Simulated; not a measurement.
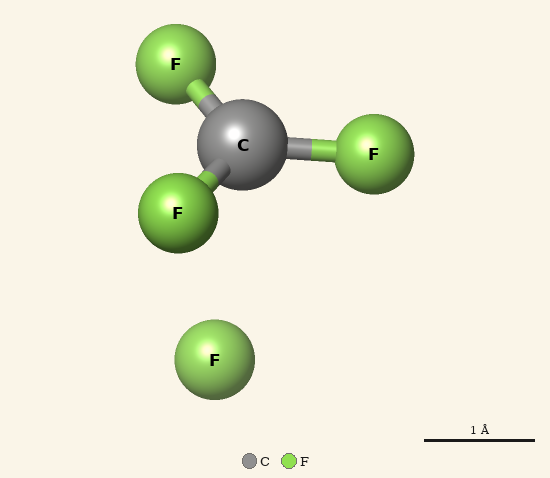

The species has charge +1 and is a spin doublet. Geometry: a fixed input geometry, not necessarily a minimum. Basis: def2-SVP. Computed at fixed atoms with the program. R, U and RO name restricted, unrestricted and restricted open-shell orbitals; core potentials come with def2 and Stuttgart sets past Kr, some runs use density fitting (about 1 meV), and each entry rests on the lowest determinant that the runs found.

```xyz
5
charge 1, multiplicity 2
C    -0.2721   -0.0533    0.4236
F    -0.6417   -1.1448    0.0625
F     0.7269    0.0546    1.0938
F    -0.9214    0.9264    0.1461
F     1.1541    0.2258   -1.7292
```

Give total energies (hartree), correlation energies and ⟨S²⟩ of the determinant for U-MP2 (5 frozen); UHF.

```csv
method,energy (Eh),correlation (mEh),⟨S²⟩
UHF,-434.8270,–,0.75
U-MP2 (5 frozen),-435.6288,-801.8,0.75
```
